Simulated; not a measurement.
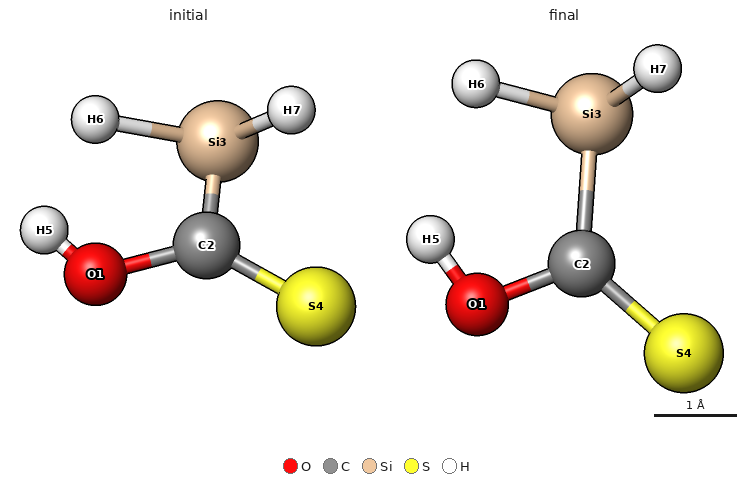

The structure of CH$_{3}$OSSi (charge −1) before (left) and after (right) a relaxation, at one scale.

Style: ball-and-stick. Shown face on.



Level of theory: RKS PBE-D4/def2-SVPD. Settings: force threshold 0.03 eV/Å; at most 250 steps.

**Summarise the run.**

After 10 geometry steps the energy has fallen by 176.7 kcal/mol. Largest force component: 20 eV/Å at the start, 0.0065 eV/Å at the end. The largest move after the best rigid fit is that of S4, 0.58 Å. Largest moves by element: S 0.58 Å, H 0.52 Å, O 0.38 Å, Si 0.34 Å, C 0.22 Å. Some distances before and after: Si3–S4 2.500 → 3.234 Å, C2–Si3 1.415 → 1.922 Å, O1–Si3 2.309 → 2.798 Å, O1–H5 0.833 → 0.983 Å. Among the angles between lasting bonds that change: C2–O1–H5 124.3° → 104.1°, O1–C2–S4 135.0° → 116.7°, Si3–C2–S4 114.5° → 127.6°.

Cost: the run behind this (7 atoms in its input) took 25 s of wall time on 2 threads of Arm Neoverse V2. The host was shared, so the time is rough. The program was a development build.
